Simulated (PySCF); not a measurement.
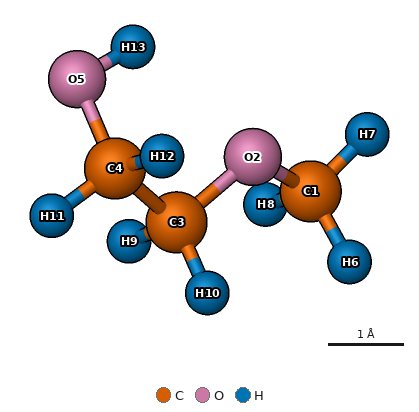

**Figure 1.** The input geometry of the first run (ball-and-stick view, seen at a tilt; atoms are numbered from 1 in the order of the input).

**Two runs on C3H8O2**

System: C3H8O2 (2-methoxyethanol), SMILES COCCO.
Method of the first run: TDDFT PBE0/def2-SVP, vertical, gas phase, core orbitals frozen in the response (PySCF 2.14.0).

The geometry comes from this level: PBE0-D3(BJ)/def2-SVP. Text and figures count atoms from 1; the logs count them from 0 in places.

The input, the first run:
```
{"job": {"kind": "uv", "xc": "PBE0", "basis": "def2-SVP"}, "charge": 0, "multiplicity": 1}
C      1.936694    -0.069003     0.179485
O      0.598115     0.059433     0.545231
C     -0.307383    -0.375324    -0.432430
C     -1.689558    -0.018316     0.063138
O     -1.798372     1.354477     0.295589
H      2.213629    -1.124730    -0.010085
H      2.552556     0.308521     1.007644
H      2.174181     0.513460    -0.732664
H     -0.109926     0.141131    -1.394151
H     -0.217591    -1.467067    -0.607925
H     -2.438496    -0.300975    -0.693793
H     -1.902664    -0.611610     0.976253
H     -1.011201     1.590008     0.803704
```

The first line tells a small driver script what to run in PySCF; the rest is the geometry in Å.

Command:
```bash
OMP_NUM_THREADS=1 python <driver script> task.json out
```

Hardware: 1 CPU thread, shared host.

Output (the first run):
```
coarse grid: 10392 points
cycle   1  E = -268.9028539296  dE =  5.036e-01  |g| = 7.188e-01  |ddm| = 3.398e+00
cycle   2  E = -268.8121695094  dE =  9.068e-02  |g| = 1.005e+00  |ddm| = 1.522e+00
cycle   3  E = -269.0000802752  dE = -1.879e-01  |g| = 6.120e-02  |ddm| = 9.523e-01
cycle   4  E = -269.0007078669  dE = -6.276e-04  |g| = 2.636e-02  |ddm| = 6.443e-02
cycle   5  E = -269.0008486228  dE = -1.408e-04  |g| = 7.808e-03  |ddm| = 2.658e-02
cycle   6  E = -269.0008586115  dE = -9.989e-06  |g| = 2.307e-03  |ddm| = 7.408e-03
final grid: 99016 points
cycle   7  E = -269.0501898354  dE = -2.010e-05  |g| = 1.067e-02  |ddm| = 2.323e-02
cycle   8  E = -269.0501684816  dE =  2.135e-05  |g| = 1.524e-02  |ddm| = 1.799e-02
cycle   9  E = -269.0502114114  dE = -4.293e-05  |g| = 8.192e-04  |ddm| = 1.099e-02
cycle  10  E = -269.0502115754  dE = -1.640e-07  |g| = 1.163e-04  |ddm| = 9.741e-04
cycle  11  E = -269.0502115778  dE = -2.412e-09  |g| = 5.768e-05  |ddm| = 1.452e-04
cycle  12  E = -269.0502115784  dE = -5.851e-10  |g| = 1.399e-05  |ddm| = 5.495e-05
converged SCF energy = -269.0502115784

Static polarisability (au): isotropic 41.423, principal 36.810 39.921 47.537

Singlet excitations
state   eV       nm        f      main configurations
  1   8.0022    154.9   0.05733   H-1->L 0.98
  2   8.0645    153.7   0.01217   H->L 0.76, H->L+2 0.15, H->L+1 0.08
  3   8.6680    143.0   0.00723   H->L+2 0.78, H->L 0.17
  4   8.9001    139.3   0.04420   H->L+1 0.86
  5   8.9558    138.4   0.00728   H-1->L+1 0.94
  6   9.0612    136.8   0.04390   H-1->L+2 0.89
  7   9.5157    130.3   0.05882   H->L+3 0.81
  8   9.5602    129.7   0.05359   H-1->L+3 0.79
  9   9.7027    127.8   0.00983   H-2->L 0.73, H-1->L+4 0.09
 10   9.7982    126.5   0.01259   H-3->L 0.45, H-1->L+4 0.35

Triplet excitations (Tamm-Dancoff, eV): 7.6346 7.6787 8.3381 8.5364
```

The input of the second run differs as follows (lines with − go, lines with + come):
```diff
-"basis": "def2-SVP"
+"basis": "6-31G*"
```

How does the second run compare with the first run?

The total energy of the second run is 117.8 kcal/mol lower, which measures the change of settings and not a stability. The HOMO goes from −7.48 to −7.37 eV. The LUMO goes from 1.82 to 2.62 eV. The lowest excitation goes from 8.00 to 8.48 eV. The strongest computed line goes from 9.52 to 9.56 eV (the strongest in each run, whichever transition that is). The number of SCF iterations is the same. The basis functions go from 110 to 86.

Output (the second run):
```
coarse grid: 10392 points
cycle   1  E = -269.1798118172  dE =  5.370e-01  |g| = 7.301e-01  |ddm| = 3.049e+00
cycle   2  E = -269.0868214100  dE =  9.299e-02  |g| = 1.021e+00  |ddm| = 1.521e+00
cycle   3  E = -269.2821270646  dE = -1.953e-01  |g| = 6.357e-02  |ddm| = 9.553e-01
cycle   4  E = -269.2828194959  dE = -6.924e-04  |g| = 2.819e-02  |ddm| = 6.532e-02
cycle   5  E = -269.2829863676  dE = -1.669e-04  |g| = 7.228e-03  |ddm| = 2.636e-02
cycle   6  E = -269.2829947190  dE = -8.351e-06  |g| = 2.477e-03  |ddm| = 6.936e-03
final grid: 99016 points
cycle   7  E = -269.2379565023  dE = -1.416e-05  |g| = 1.032e-02  |ddm| = 1.740e-02
cycle   8  E = -269.2379374019  dE =  1.910e-05  |g| = 1.461e-02  |ddm| = 1.683e-02
cycle   9  E = -269.2379772634  dE = -3.986e-05  |g| = 9.107e-04  |ddm| = 1.017e-02
cycle  10  E = -269.2379774633  dE = -2.000e-07  |g| = 8.927e-05  |ddm| = 9.814e-04
cycle  11  E = -269.2379774647  dE = -1.341e-09  |g| = 4.907e-05  |ddm| = 1.173e-04
cycle  12  E = -269.2379774651  dE = -4.045e-10  |g| = 1.609e-05  |ddm| = 4.838e-05
converged SCF energy = -269.2379774651

Static polarisability (au): isotropic 40.331, principal 35.655 39.050 46.288

Singlet excitations
state   eV       nm        f      main configurations
  1   8.4767    146.3   0.00920   H->L 0.72, H->L+1 0.21
  2   8.5198    145.5   0.02647   H-1->L 0.93
  3   9.3254    133.0   0.01449   H->L+1 0.57, H->L 0.21, H->L+2 0.12
  4   9.5551    129.8   0.06259   H-1->L+1 0.95
  5   9.7670    126.9   0.04341   H->L+2 0.81, H->L+1 0.09
  6   9.8140    126.3   0.01299   H-1->L+2 0.89
  7  10.2144    121.4   0.00955   H->L+3 0.40, H-2->L 0.31
  8  10.2603    120.8   0.00431   H-1->L+3 0.75
  9  10.3338    120.0   0.02344   H-2->L 0.53, H->L+3 0.22, H->L+5 0.09
 10  10.3828    119.4   0.01296   H-3->L 0.83

Triplet excitations (Tamm-Dancoff, eV): 7.9548 8.0198 8.9942 9.0133
```

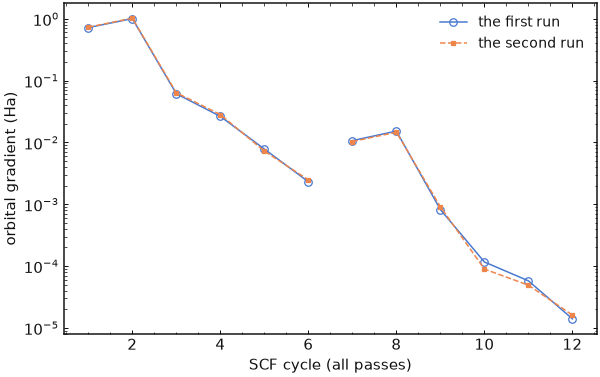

**Figure 2.** Convergence of the two runs: orbital gradient against the SCF cycle. A break in a curve parts two SCF passes (coarse and final grid). The first run takes 12 cycles in all, and the second run takes 12.

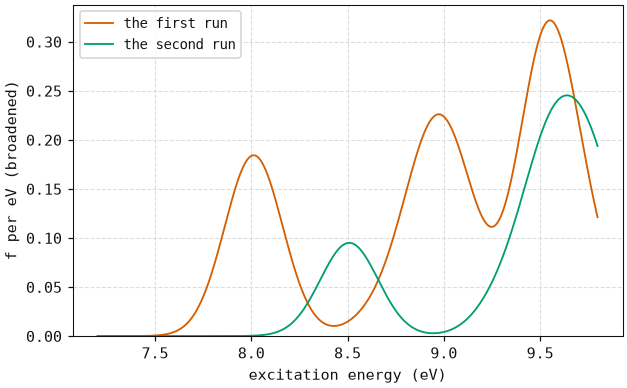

**Figure 3.** Absorption of the two runs from their computed states, each broadened by a Gaussian of 0.35 eV full width; the range ends where the shorter list of states ends.

The two runs side by side:

| quantity | the first run | the second run |
| --- | --- | --- |
| outcome | converged | converged |
| total energy (hartree) | −269.050212 | −269.237977 |
| HOMO (eV) | −7.48 | −7.37 |
| LUMO (eV) | 1.82 | 2.62 |
| dipole moment (D) | 2.39 | 2.40 |
| lowest excitation (eV) | 8.00 | 8.48 |
| SCF iterations | 12 | 12 |
| strongest computed line (eV) | 9.52 | 9.56 |
| basis functions | 110 | 86 |
| wall time (shared host) | 17 s | 13 s |

Hardware for the timed runs behind this: one thread of Arm Neoverse N1. The machines were shared with other jobs.
